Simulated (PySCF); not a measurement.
# P₂: geometry relaxation

P₂ (Phosphorus diatomic), SMILES P#P, computed with B3LYP/pcSseg-2 tight geometry optimisation and Hessian, gas phase (PySCF 2.14.0).

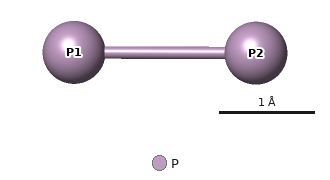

Figure 1. The starting structure (ball-and-stick view, seen on its broad side; atoms are numbered from 1 in the order of the input). Bond lengths as drawn: P–P 1.92 Å.

Input file
```
{"job": {"xc": "B3LYP", "basis": "pcSseg-2", "grid": 2, "temperatures": [250, 500], "kind": "geom"}, "charge": 0, "multiplicity": 1}
P      0.965802    -0.012209    -0.010595
P     -0.954775     0.017282    -0.046000
```

The first line tells a small driver script what to run in PySCF; the rest is the geometry in Å.

Machine: 1 CPU thread, shared host.

Command:
```bash
OMP_NUM_THREADS=1 python <driver script> task.json out
```

Output
```
step   0  E = -18578.8222134 eV  max force = 1.05703
step   1  E = -18578.8375584 eV  max force = 0.29474
step   2  E = -18578.8387519 eV  max force = 0.02228
step   3  E = -18578.8387586 eV  max force = 0.00042
step   4  E = -18578.8387586 eV  max force = 0.00042
step   5  E = -18578.8387586 eV  max force = 0.00019
harmonic wavenumbers (cm-1): 807.5
```

Trajectory as extended XYZ (Å, eV, eV/Å), 6 frames, from step=0 to step=5
```
2
Properties=species:S:1:pos:R:3:forces:R:3 step=0 energy=-18578.82221
P     0.9658   -0.0122   -0.0106   -1.0570   0.0164  -0.0197
P    -0.9548    0.0173   -0.0460    1.0570  -0.0164   0.0197
2
Properties=species:S:1:pos:R:3:forces:R:3 step=1 energy=-18578.83756
P     0.9546   -0.0120   -0.0108   -0.2947   0.0047  -0.0056
P    -0.9435    0.0171   -0.0458    0.2947  -0.0047   0.0056
2
Properties=species:S:1:pos:R:3:forces:R:3 step=2 energy=-18578.83875
P     0.9502   -0.0120   -0.0109    0.0223  -0.0002   0.0002
P    -0.9392    0.0170   -0.0457   -0.0223   0.0002  -0.0002
2
Properties=species:S:1:pos:R:3:forces:R:3 step=3 energy=-18578.83876
P     0.9505   -0.0120   -0.0109   -0.0004   0.0002  -0.0002
P    -0.9395    0.0170   -0.0457    0.0004  -0.0002   0.0002
2
Properties=species:S:1:pos:R:3:forces:R:3 step=4 energy=-18578.83876
P     0.9505   -0.0120   -0.0109   -0.0004   0.0002  -0.0002
P    -0.9395    0.0170   -0.0457    0.0004  -0.0002   0.0002
2
Properties=species:S:1:pos:R:3:forces:R:3 step=5 energy=-18578.83876
P     0.9505   -0.0120   -0.0109    0.0000   0.0002  -0.0002
P    -0.9395    0.0170   -0.0457    0.0000  -0.0002   0.0002
```

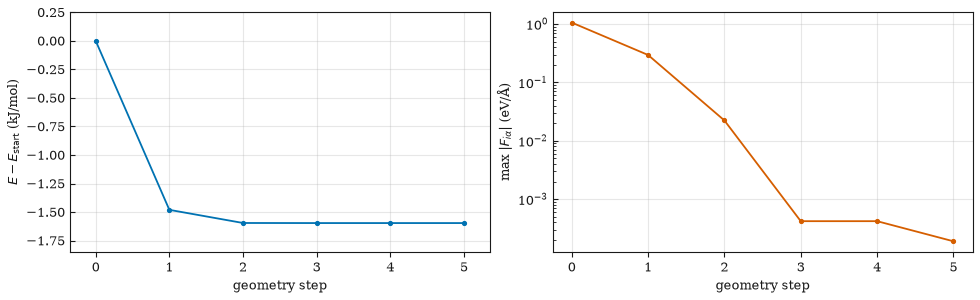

Figure 2. Progress of the relaxation, step by step (steps are counted from 0).

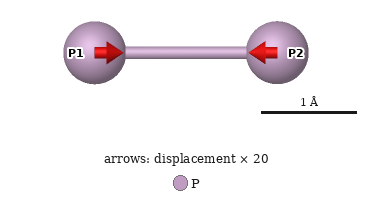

Figure 3. The starting structure with the displacements as red arrows, magnified 20 times (ball-and-stick view, seen at a tilt). The two geometries are laid on each other by the best rigid fit. The energy falls by 1.60 kJ/mol in 5 geometry steps. The largest force component goes from 1.1 to 0.00019 eV/Å. The largest moves after the best rigid fit, 0.015 Å, are those of P1 and P2. Among the contacts that change: P1–P2 1.921 → 1.891 Å. (Atoms are counted from 1 in the order of the input.)

Summary

```tsv
quantity	value
outcome	converged
wavenumbers, lowest and highest	808 cm⁻¹
wall time	34 s
peak memory	0.44 GiB
```

Hardware used: one thread of Arm Neoverse N1. The machine was shared with other jobs.
